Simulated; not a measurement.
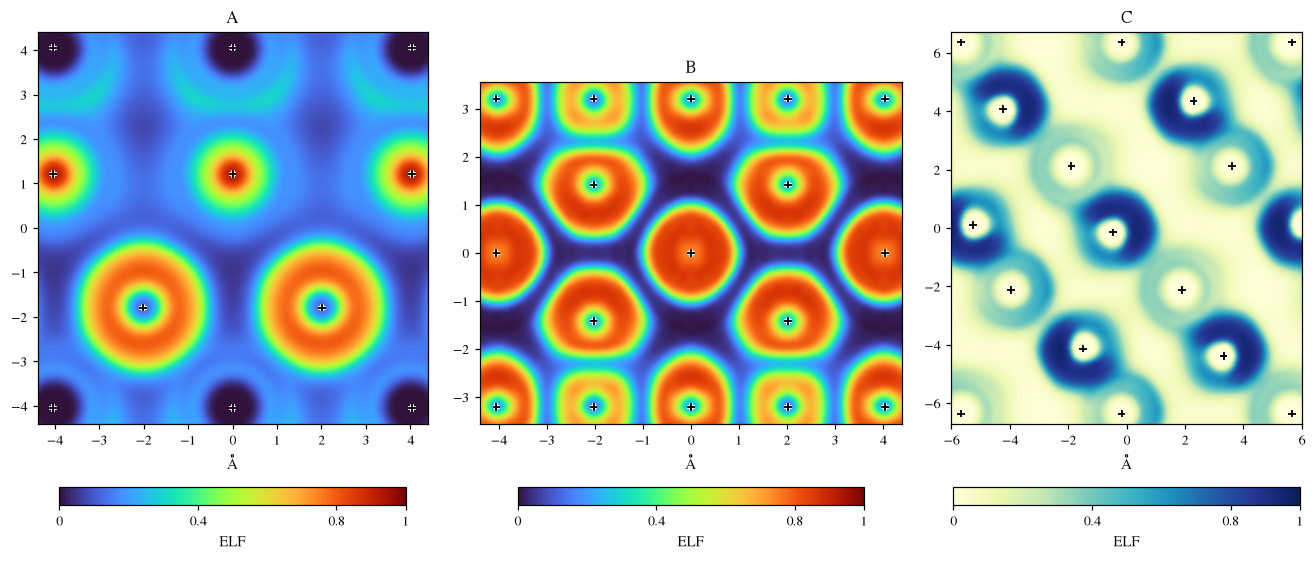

The ELF of 3 systems, each on a plane through atoms (crosses mark nuclei in the plane).

Level of theory: DFT PBE, scalar-relativistic, plane waves, PAW.

System 1: Zn2Cd3Se, the (100) plane of the conventional cell. Space group P-4m2; a cell that goes back to a database of computed crystals (as listed there, or changed since), not necessarily the ambient phase; a generated structure, not necessarily the stable one.

```yaml
crystal:
  lattice:
    - [4.03567, 0.00000, 0.00000]
    - [0.00000, 4.03567, 0.00000]
    - [0.00000, 0.00000, 8.10834]
  atoms:
    - { symbol: Zn, position: [0.50000, 0.00000, 0.72076] }
    - { symbol: Zn, position: [0.00000, 0.50000, 0.27924] }
    - { symbol: Cd, position: [0.50000, 0.00000, 0.37056] }
    - { symbol: Cd, position: [0.00000, 0.50000, 0.62944] }
    - { symbol: Cd, position: [0.00000, 0.00000, 0.00000] }
    - { symbol: Se, position: [0.50000, 0.50000, 0.00000] }
```

System 2: SnGeP6, the (110) plane of the conventional cell. Space group R3m; a generated structure, not necessarily the stable one; changed on purpose from its base cell (volume × 1.10, shape and atoms relaxed); computed pressure about −3 GPa in this cell.

```
Sn Ge P
1.0
     7.34070    0.00000    0.00000
    -3.67035    6.35723    0.00000
     0.00000    0.00000   11.34502
Sn Ge P
3 3 18
Direct
  0.66667 0.33333 0.08280
  0.33333 0.66667 0.41613
  0.00000 0.00000 0.74946
  0.00000 0.00000 0.23438
  0.66667 0.33333 0.56771
  0.33333 0.66667 0.90105
  0.17497 0.34995 0.11861
  0.84164 0.68328 0.45194
  0.50831 0.01662 0.78527
  0.02444 0.51222 0.20911
  0.69111 0.84555 0.54245
  0.35778 0.17889 0.87578
  0.17497 0.82503 0.11861
  0.84164 0.15836 0.45194
  0.50831 0.49169 0.78527
  0.65005 0.82503 0.11861
  0.31672 0.15836 0.45194
  0.98338 0.49169 0.78527
  0.48778 0.97556 0.20911
  0.15445 0.30889 0.54245
  0.82111 0.64222 0.87578
  0.48778 0.51222 0.20911
  0.15445 0.84555 0.54245
  0.82111 0.17889 0.87578
```

System 3: CaRu2O5, the (100) plane of the conventional cell. Space group P4/mmm; a generated structure, not necessarily the stable one; changed on purpose from its base cell (volume × 0.97, shape and atoms relaxed); computed pressure about 2 GPa in this cell; the program warned that a starting moment wasn't kept; spin-polarised, but the moments vanished.

```
CELL_PARAMETERS angstrom
4.04795 0.00000 0.00000
0.00000 4.04795 0.00000
0.00000 0.00000 6.41740
ATOMIC_POSITIONS crystal
Ca 0.50000 0.50000 0.50000
Ru 0.50000 0.00000 0.00000
Ru 0.00000 0.50000 0.00000
O 0.50000 0.50000 0.00000
O 0.00000 0.50000 0.72094
O 0.50000 0.00000 0.27906
O 0.00000 0.50000 0.27906
O 0.50000 0.00000 0.72094
```

### Match each panel to its system.

Panel A is system 1, Zn2Cd3Se: the plane holds Zn, Cd and Se. Zn–Se (3.03 Å): the ELF is about 0.30 at the midpoint and 0.15 at its lowest between the atoms. Panel B is system 3, CaRu2O5: the plane holds Ca, Ru and O. Ru–O (1.79 Å): the ELF peaks at about 0.80 in the valence shell of O, 0.5 Å from its nucleus, and drops to about 0.25 between the two atoms (no shared electron pair shows on this line). Panel C is system 2, SnGeP6: the plane holds Sn, Ge and P. Ge–P (2.58 Å): the ELF peaks at about 0.90 in the valence shell of P, 0.8 Å from its nucleus, and is about 0.75 at the midpoint.

Wall-clock times: PBE fixed-volume relaxation (2 runs, 8 atoms), 3.1 to 5.1 min each; PBE cell relaxation (6 atoms), 5.2 min. They ran on one thread of various AMD EPYC and Intel Xeon processors. Launch command: `dft run input.yaml --threads 1 --pin off --max-ram 2560MiB --backend cpu --events-out ev --progress --plain --runs-dir out`. This isn't a like-for-like benchmark. The hosts were shared, and the program was a development build.
